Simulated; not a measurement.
# 6 CH3OH in a periodic box: molecular dynamics, part 2 of 3

Aim: see how the packed molecules move, order and perhaps react. The start is relaxed first. Runs: 260 steps of 0.75 fs under a Langevin thermostat at 500 K; 400 steps of 0.5 fs under a Langevin thermostat at 500 K. The molecules were packed at random to 0.882 g/cm³.

DFT PBE+D3(BJ), plane waves, PAW, scalar-relativistic, no spin polarisation.

## 6. Frames and traces

One step in 19; energies are changes from step 0; msd is the mean square displacement from the start, the centre of mass held:

```tsv
time (fs)	T (K)	potential energy change (meV/atom)	msd H (Å²)	msd O (Å²)	msd C (Å²)
0.0	486	0.0	0.000	0.000	0.000
14.2	362	23.7	0.041	0.012	0.005
28.5	309	42.4	0.113	0.029	0.017
42.8	412	39.2	0.147	0.057	0.038
57.0	470	31.1	0.230	0.079	0.063
71.2	385	36.0	0.278	0.122	0.096
85.5	379	54.3	0.366	0.160	0.130
99.8	460	46.9	0.440	0.169	0.158
114.0	490	51.6	0.544	0.204	0.196
128.2	478	58.8	0.605	0.216	0.213
142.5	514	64.4	0.631	0.251	0.220
156.8	553	58.6	0.717	0.259	0.238
171.0	501	53.1	0.672	0.266	0.220
185.2	419	57.5	0.635	0.275	0.194
195.0	414	49.9	0.650	0.265	0.190
```

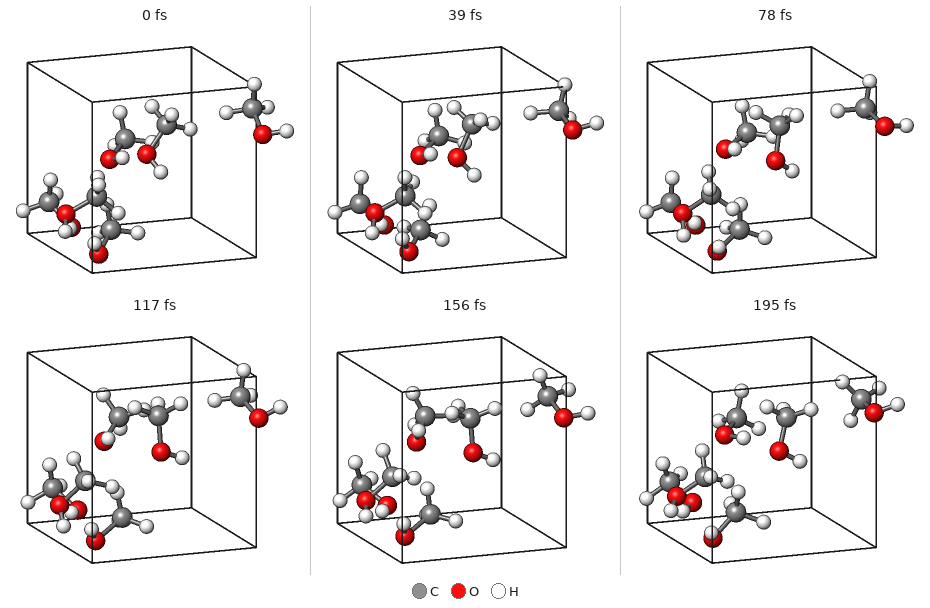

The system at six times, viewed slightly off an axis. Each atom of the cell is drawn once. Atoms are followed across the cell's faces. Sticks are the contacts of the first frame, kept unless stretched by 40 %.

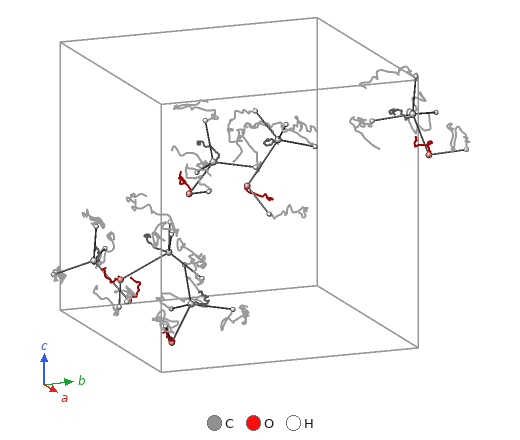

The track of every atom over the whole run, drawn from its starting place (pale balls).

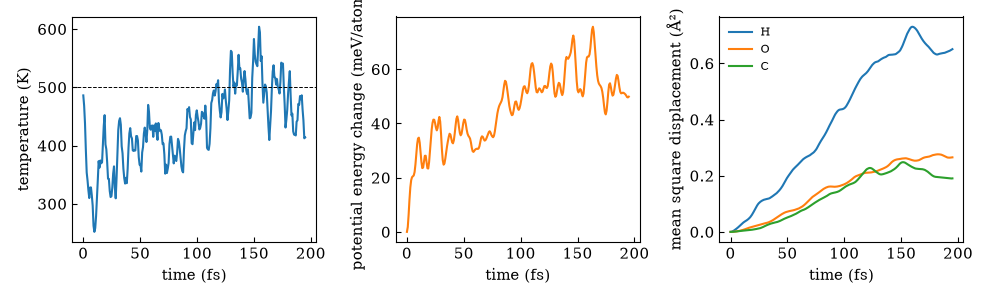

Traces against time; each panel has its own scale. The dashed line is the set temperature.

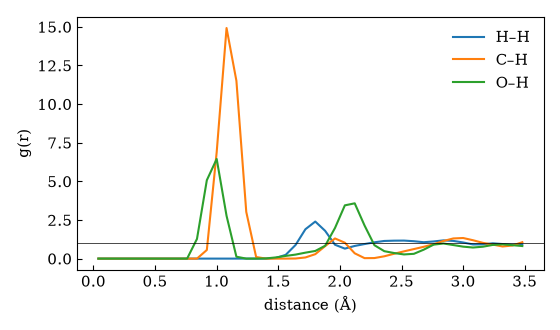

Pair distribution functions over the second half of the run, in bins of 0.08 Å, lightly smoothed, out to 3.6 Å.

First peaks of g(r) (not always the tallest), and, where a minimum follows, the mean number of second-named atoms round a first-named one up to the next minimum:

```tsv
pair	peak (Å)	height	minimum (Å)	neighbours
H–H	1.80	2.4	2.04	1.8
C–H	1.08	14.9	1.40	3.0
O–H	1.00	6.4	1.24	1.0
```

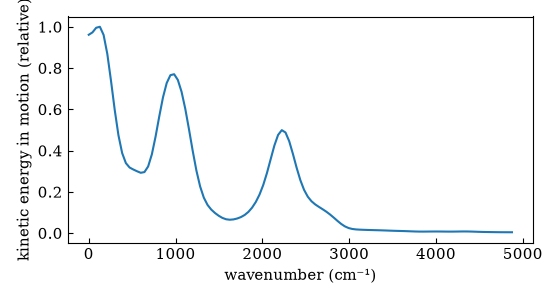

Power spectrum of the mass-weighted velocities; a run of 195 fs resolves no finer than about 340 cm⁻¹.

Maxima of the velocity power spectrum (cm⁻¹, relative height; resolution about 340 cm⁻¹): 980 (77), 2220 (50).

## 7. Snapshots as a file

Positions (Å) and forces (eV/Å):

```xyz
36
Lattice="7.126 0.000 0.000 0.000 7.126 0.000 0.000 0.000 7.126" Properties=species:S:1:pos:R:3:forces:R:3 pbc="T T T" time_fs=65.2 T=410 dE=1.2490
C     5.775    0.355    2.767    0.797    0.049    1.280
O     5.139   -0.642    1.949   -0.168   -0.510   -1.045
H     5.021    0.867    3.451    0.446   -0.753   -0.993
H     5.706   -0.951    1.169   -0.454    0.732    1.393
H     6.529   -0.172    3.454   -0.649    0.919   -1.052
H     6.244    1.159    2.153   -0.047   -0.446    0.413
C     1.989   -0.045    1.574    0.220    1.308    1.289
O     3.043    0.647    0.888    0.636   -0.992    0.179
H     1.044    0.470    1.388   -0.006    0.124   -0.352
H     3.911    0.189    1.209   -1.093    0.656   -0.450
H     1.848   -1.097    1.315    0.350   -0.250   -0.058
H     2.151    0.143    2.671   -0.170   -0.739   -0.495
C     3.935    4.023    4.947   -2.341    0.286   -1.206
O     4.123    3.622    3.583   -0.084    0.449   -1.206
H     3.588    3.112    5.464   -0.100    0.487    0.017
H     4.170    4.416    2.975    0.014   -0.768    0.995
H     4.842    4.344    5.368    1.468    0.709    0.798
H     3.148    4.860    4.960    0.849   -0.996    0.519
C     0.242    4.071    3.739   -0.821    0.719   -1.231
O     0.869    2.920    3.250   -1.609   -0.998   -0.433
H    -0.730    4.158    3.162    0.774    0.014    0.703
H     1.766    2.965    3.510    2.126   -0.103    0.537
H    -0.001    4.076    4.824    0.317   -0.240   -0.351
H     0.896    4.910    3.450   -0.424    0.403    0.531
C    -0.237    6.612    6.050   -0.328   -1.037   -0.509
O     1.039    6.852    5.574    1.838    0.216   -0.038
H    -0.489    5.532    5.804    0.227    0.963    0.652
H     1.274    7.829    5.592   -0.609   -0.707    0.367
H    -0.404    6.821    7.143    0.153    0.058   -0.621
H    -0.860    7.179    5.388   -1.479    0.679    0.271
C     0.963    3.273   -0.031   -2.563   -0.030   -0.136
O     1.662    2.297   -0.741    1.240   -1.239    0.861
H    -0.192    3.118   -0.110    1.386   -0.071    0.166
H     2.293    1.852   -0.073   -0.522    0.090   -0.901
H     1.184    3.335    1.034    0.267   -0.174    0.287
H     1.117    4.207   -0.525    0.360    1.191   -0.181
36
Lattice="7.126 0.000 0.000 0.000 7.126 0.000 0.000 0.000 7.126" Properties=species:S:1:pos:R:3:forces:R:3 pbc="T T T" time_fs=129.8 T=563 dE=1.8384
C     5.589    0.046    2.980   -3.022    1.470    2.314
O     5.121   -0.841    1.965   -0.467    0.050    0.680
H     4.885   -0.033    3.950    0.748   -0.321   -1.942
H     5.813   -0.946    1.306    0.598   -0.131   -0.450
H     6.518   -0.194    3.469    1.021    0.072   -0.607
H     5.355    1.122    2.704    1.083   -0.861    0.081
C     1.881    0.119    1.846    1.556    0.430   -0.758
O     2.946    0.809    1.125    1.473   -0.259    0.267
H     1.048    0.828    1.893   -0.043   -0.410   -0.032
H     3.837    0.293    1.197   -1.914    0.569    0.077
H     1.774   -0.795    1.298   -1.113   -0.791   -0.471
H     2.213   -0.215    2.819    0.101    0.292    0.849
C     3.981    3.914    4.854    1.356   -0.677   -0.545
O     4.242    3.969    3.484   -0.478   -1.288   -1.208
H     4.163    2.855    5.127    0.280    0.482    0.463
H     4.412    4.851    3.169    0.033    0.964   -0.340
H     4.621    4.659    5.324    0.090   -0.204    0.906
H     2.974    4.105    5.065   -1.935    0.590    0.550
C     0.034    3.672    4.018   -1.217    0.697   -1.507
O     0.812    2.822    3.167   -0.981    0.604    0.233
H    -0.779    3.992    3.324    0.226   -0.156    0.765
H     1.582    2.668    3.679    1.881   -0.626    0.670
H    -0.426    3.153    4.867    0.106   -0.268    0.024
H     0.509    4.604    4.371    0.557   -0.416   -0.158
C    -0.345    6.341    6.166    1.043    1.920    1.270
O     0.890    6.550    5.520    0.581    1.054   -0.912
H    -0.753    5.429    5.782   -0.633   -0.574    0.080
H     0.998    7.537    5.533    0.317   -0.612    0.089
H    -0.015    6.290    7.272   -1.237   -0.212   -0.834
H    -0.972    7.260    5.969   -0.077   -1.032    0.497
C     1.040    3.409    0.068    1.413    2.283    0.282
O     1.407    2.212   -0.599    0.623   -0.596    0.266
H     0.105    3.827   -0.320   -0.142   -0.592   -0.231
H     2.185    1.732   -0.130   -1.050    0.834   -0.075
H     0.930    3.395    1.183    0.257   -0.678   -0.581
H     1.804    4.303   -0.149   -1.034   -1.609    0.288
36
Lattice="7.126 0.000 0.000 0.000 7.126 0.000 0.000 0.000 7.126" Properties=species:S:1:pos:R:3:forces:R:3 pbc="T T T" time_fs=195.0 T=414 dE=1.7956
C     5.411    0.174    3.061   -0.097    1.146    0.626
O     4.911   -0.865    2.230    0.269   -0.802   -0.610
H     4.935    0.237    4.033   -0.722   -0.770    0.421
H     5.656   -1.405    1.855   -0.502    0.825    0.375
H     6.438    0.007    3.308    0.963    0.126   -0.179
H     5.216    1.214    2.733    0.272   -0.442   -0.885
C     1.729    0.087    2.002    0.175   -1.854   -3.508
O     2.876    0.626    1.360   -0.223    1.663   -0.854
H     0.984    0.845    2.103   -0.384    0.523    0.223
H     3.543   -0.054    1.217    0.258   -0.479    0.282
H     1.376   -0.784    1.309   -0.136    1.106    1.120
H     2.062   -0.344    2.877    0.191   -0.854    2.567
C     3.785    4.349    4.778   -0.167   -0.258    0.560
O     4.033    3.934    3.469    0.468   -0.363   -1.003
H     3.919    3.447    5.327    0.234   -0.656    1.314
H     4.223    4.761    3.012    0.097    0.529   -0.926
H     4.386    5.176    5.171    0.371   -0.042   -0.153
H     2.760    4.623    4.857   -1.241    0.615    0.506
C     0.201    3.594    3.991   -0.797    0.370   -0.039
O     1.199    2.682    3.600    1.465    1.171    0.098
H    -0.759    3.192    3.676   -0.379   -0.518    0.130
H     2.103    3.146    3.643   -1.324   -0.806   -0.145
H     0.113    3.847    5.073    0.464   -0.383   -0.271
H     0.177    4.562    3.456    0.697    0.158   -0.108
C    -0.233    6.379    6.072   -0.400   -0.740   -0.751
O     1.132    6.399    5.824    2.445    1.902    0.105
H    -0.723    6.114    5.097    0.044   -0.342    0.960
H     1.554    7.248    6.190   -1.141   -1.357   -0.694
H    -0.311    5.595    6.844   -1.147    0.080    0.022
H    -0.680    7.331    6.343    0.073    0.427    0.511
C     1.158    3.188    0.325    0.124    2.487   -0.842
O     1.380    2.103   -0.607   -0.340    1.114    0.715
H     0.047    3.406    0.402    0.968   -0.559    0.329
H     2.153    1.732   -0.177    0.983   -0.856    0.221
H     1.703    3.075    1.298   -0.883   -0.436   -0.368
H     1.603    4.215   -0.080   -0.678   -1.728    0.251
```

On run 1: Against a set 500 K the second half averages 484 K with a spread of 44 K (in equilibrium 36 atoms would scatter by about 68 K, over a far longer run). Over the second half H atoms stand 0.8 Å (root mean square) from where they began, and the farthest move is 1.8 Å.

## 8. Run 2

400 steps of 0.5 fs under a Langevin thermostat at 500 K, starting from the last frame of an earlier run, with new velocities. H is given a mass of 2.014 u.

The input, input.yaml:

```yaml
crystal:
  lattice:
    - [7.125623, 0.0, 0.0]
    - [0.0, 7.125623, 0.0]
    - [0.0, 0.0, 7.125623]
  atoms:
    - { symbol: C, position: [0.75939438, 0.02439965, 0.42952795] }
    - { symbol: O, position: [0.68917588, -0.12141261, 0.31289954] }
    - { symbol: H, position: [0.69253904, 0.03321643, 0.56596853] }
    - { symbol: H, position: [0.79370072, -0.19717689, 0.26029576] }
    - { symbol: H, position: [0.90351145, 0.00103414, 0.46424973] }
    - { symbol: H, position: [0.73198705, 0.17036434, 0.38353086] }
    - { symbol: C, position: [0.2426934, 0.01215065, 0.28091665] }
    - { symbol: O, position: [0.40362968, 0.08780148, 0.19083202] }
    - { symbol: H, position: [0.13811957, 0.1186376, 0.2951433] }
    - { symbol: H, position: [0.49718139, -0.00762317, 0.17085054] }
    - { symbol: H, position: [0.1931475, -0.11003882, 0.18372603] }
    - { symbol: H, position: [0.28937137, -0.04823303, 0.40372836] }
    - { symbol: C, position: [0.53124337, 0.6103245, 0.6705915] }
    - { symbol: O, position: [0.56601554, 0.55215535, 0.48682178] }
    - { symbol: H, position: [0.55000883, 0.48381831, 0.74760048] }
    - { symbol: H, position: [0.59266485, 0.66817345, 0.42271564] }
    - { symbol: H, position: [0.61555573, 0.72641417, 0.72571387] }
    - { symbol: H, position: [0.38737428, 0.64881216, 0.68169065] }
    - { symbol: C, position: [0.02820813, 0.50440596, 0.5601376] }
    - { symbol: O, position: [0.16830177, 0.3763681, 0.50519953] }
    - { symbol: H, position: [-0.1065497, 0.44795961, 0.51590124] }
    - { symbol: H, position: [0.29510859, 0.4414505, 0.51121571] }
    - { symbol: H, position: [0.01583181, 0.5398546, 0.71197025] }
    - { symbol: H, position: [0.02477869, 0.64018414, 0.4849733] }
    - { symbol: C, position: [-0.0327128, 0.89525571, 0.85216811] }
    - { symbol: O, position: [0.15883195, 0.89796278, 0.8173294] }
    - { symbol: H, position: [-0.10143211, 0.85801805, 0.715327] }
    - { symbol: H, position: [0.2180401, 1.01715771, 0.86872369] }
    - { symbol: H, position: [-0.04370612, 0.78525012, 0.96048046] }
    - { symbol: H, position: [-0.09542702, 1.02885983, 0.89015681] }
    - { symbol: C, position: [0.16248248, 0.44739755, 0.0456646] }
    - { symbol: O, position: [0.19367361, 0.29513936, -0.08516724] }
    - { symbol: H, position: [0.00664688, 0.47801977, 0.05641041] }
    - { symbol: H, position: [0.3022055, 0.24308598, -0.0248853] }
    - { symbol: H, position: [0.23897609, 0.43149497, 0.18219746] }
    - { symbol: H, position: [0.2249888, 0.59160023, -0.01127857] }
basis:
  ecutwfc: 420.0
kpoints:
  mp_grid: { grid: [1, 1, 1] }
hamiltonian:
  xc: pbe
  dispersion: d3bj
scf:
  occupations: { method: fermi_dirac, width: 0.05 }
  lower_state_search: "off"
md:
  timestep: 0.5
  n_steps: 400
  ensemble: nvt_langevin
  temperature: 500.0
  initial_velocities: maxwell_boltzmann
  seed: 628894
  friction: 0.005
  masses: [{ species: H, mass: 2.014 }]
```

Started as:

```bash
$ dft run input.yaml --threads 1 --pin off --max-ram 3072MiB --backend cpu --events-out ev --progress --plain --runs-dir out
```

Log, cut to the lines that bear on the results:

```text
Warning: md: disabling space-group detection — thermal motion breaks the input geometry's symmetry, so no spatial operation reduces the k-mesh or symmetrises the density; time reversal is kept, so that k and −k are solved as one point where they differ and the mesh holds both, and exact [...]
Warning: RAYON_NUM_THREADS=1 ignored (pool sized by the plan → 1); use --threads N
[...]
Pseudopotentials: kind: paw
Pseudopotential: C, paw, valence charge 4, recommended cutoff 420 eV (normal), C.paw
Pseudopotential: O, paw, valence charge 6, recommended cutoff 420 eV (normal), O.paw
[...]
Bands: 78, of which v1, the nominal top of the filled ones, is band 42 counted from 1 (41 counted from 0)
Symmetry: 1 space group operations
k-points: 1
[...]
SCF iter   1: F=—  HF=-5292.204245 eV  |F-HF|=—  |Δ(HF+E_count)|=         —  Δρ=5.05e-3  dr2=1.41e-1  ethr=1.77e-3  ⟨swp⟩=6.0  Hψ=365  notcnv=0  defer=4
[...]
md step     0: t =     0.00 fs  T =   486.1 K  F+E_penalty+E_count = -5292.16324480 eV  E_kin = 2.262050 eV  (9 SCF iters)
[...]
md step     5: t =     2.50 fs  T =   446.4 K  F+E_penalty+E_count = -5292.00675476 eV  E_kin = 2.077355 eV  (5 SCF iters)
md step     6: t =     3.00 fs  T =   424.5 K  F+E_penalty+E_count = -5291.92434824 eV  E_kin = 1.975477 eV  (5 SCF iters)
```

## 9. The log goes on: dynamics from the last frame of the run before

Output, continued, cut to the lines that bear on the results:

```text
md step     7: t =     3.50 fs  T =   417.2 K  F+E_penalty+E_count = -5291.85739409 eV  E_kin = 1.941264 eV  (5 SCF iters)
[...]
md step    23: t =    11.50 fs  T =   457.4 K  F+E_penalty+E_count = -5292.11310359 eV  E_kin = 2.128631 eV  (5 SCF iters)
[...]
md step    39: t =    19.50 fs  T =   426.6 K  F+E_penalty+E_count = -5292.05963679 eV  E_kin = 1.984960 eV  (5 SCF iters)
[...]
  atom   3  H      0.85939773    -0.19774339    -1.47183905
  atom   4  H      0.58619853    -0.10007133    -0.76432611
  atom   5  H      1.54603539     0.12246056    -0.34831723
  atom   6  H      0.25225831    -0.07915781    -0.46376880
  atom   7  C      1.88972993    -1.72755681    -0.18525658
  atom   8  O     -0.84349842     0.39852707     0.24396891
[...]
--- MD trajectory: 400 steps, t = 0.0 → 200.0 fs ---
  final state: T = 437.4 K   F+E_penalty+E_count = -5291.68947405 eV   E_kin = 2.035229 eV
```

Run time: 10 min. Hardware: 1 thread of Arm Neoverse V2, shared host; peak memory 0.4 GiB.

## 10. Frames and traces

The trajectory, every 16 steps (energies from step 0); msd is the mean square displacement from the start, the centre of mass held:

```tsv
time (fs)	T (K)	potential energy change (meV/atom)	msd H (Å²)	msd O (Å²)	msd C (Å²)
0.0	486	0.0	0.000	0.000	0.000
8.0	516	-4.4	0.025	0.003	0.005
16.0	430	1.9	0.069	0.011	0.018
24.0	432	3.7	0.110	0.020	0.032
32.0	452	5.8	0.143	0.031	0.045
40.0	508	2.3	0.187	0.051	0.064
48.0	444	12.5	0.248	0.066	0.097
56.0	523	-0.2	0.271	0.088	0.114
64.0	464	6.2	0.300	0.118	0.120
72.0	495	1.7	0.342	0.153	0.131
80.0	501	-3.6	0.393	0.184	0.162
88.0	512	-3.0	0.447	0.230	0.181
96.0	528	-2.0	0.508	0.285	0.187
104.0	587	-0.7	0.558	0.351	0.201
112.0	506	10.0	0.616	0.414	0.230
120.0	530	5.5	0.687	0.478	0.265
128.0	531	5.9	0.781	0.559	0.301
136.0	532	3.9	0.852	0.637	0.343
144.0	493	8.3	0.922	0.720	0.394
152.0	532	3.9	1.013	0.803	0.440
160.0	502	2.9	1.131	0.871	0.500
168.0	488	4.4	1.216	0.926	0.579
176.0	532	1.4	1.325	0.991	0.645
184.0	465	11.9	1.500	1.050	0.682
192.0	500	3.1	1.635	1.091	0.752
200.0	437	13.2	1.670	1.103	0.855
```

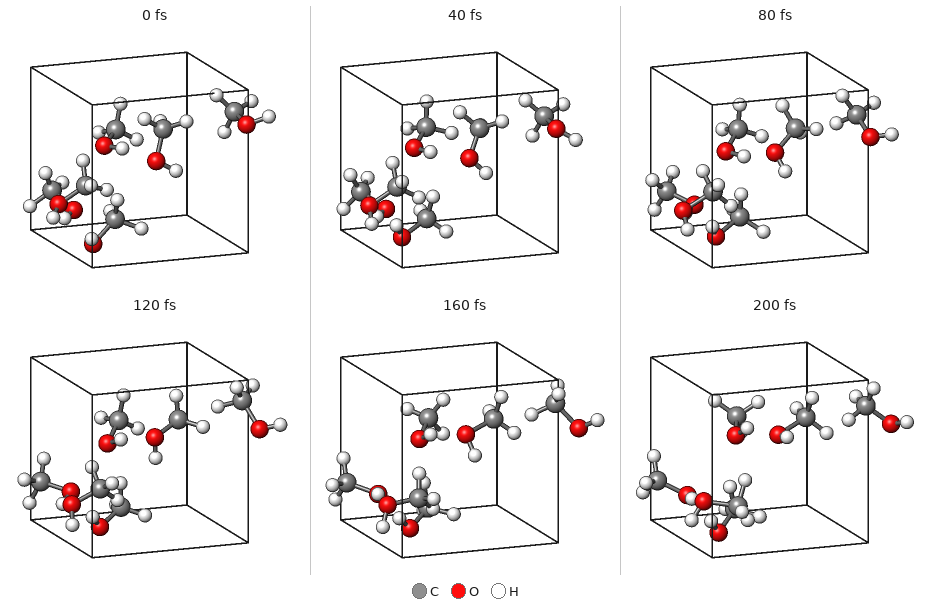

Six frames of the run, seen slightly off an axis. Each atom of the cell is drawn once. Atoms are followed across the cell's faces. Sticks are the contacts of the first frame, kept unless stretched by 40 %.

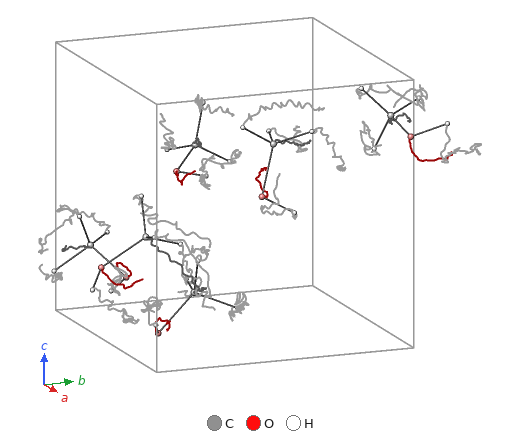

The track of every atom over the whole run, drawn from its starting place (pale balls).

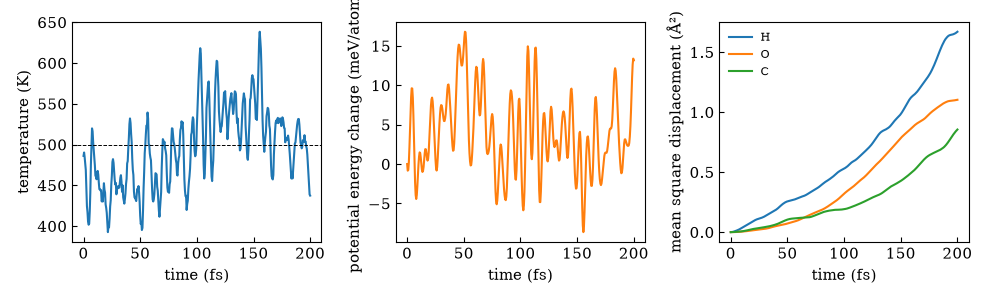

Traces against time; each panel has its own scale. The dashed line is the set temperature.

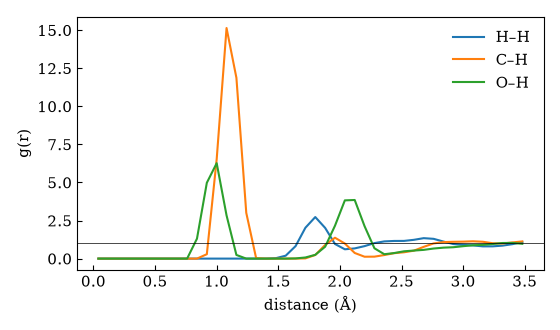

Pair distribution functions over the second half of the run, in bins of 0.08 Å, lightly smoothed, out to 3.6 Å.

First peaks of g(r) (not always the tallest), and, where a minimum follows, the mean number of second-named atoms round a first-named one up to the next minimum:

```tsv
pair	peak (Å)	height	minimum (Å)	neighbours
H–H	1.80	2.7	2.04	2.0
C–H	1.08	15.1	1.40	3.0
O–H	1.00	6.3	1.24	1.0
```

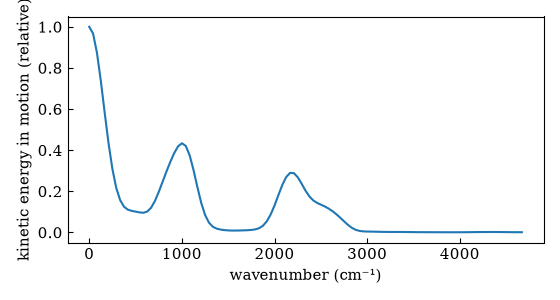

Power spectrum of the mass-weighted velocities; a run of 200 fs resolves no finer than about 330 cm⁻¹.

(Continued in part 3 of 3.)
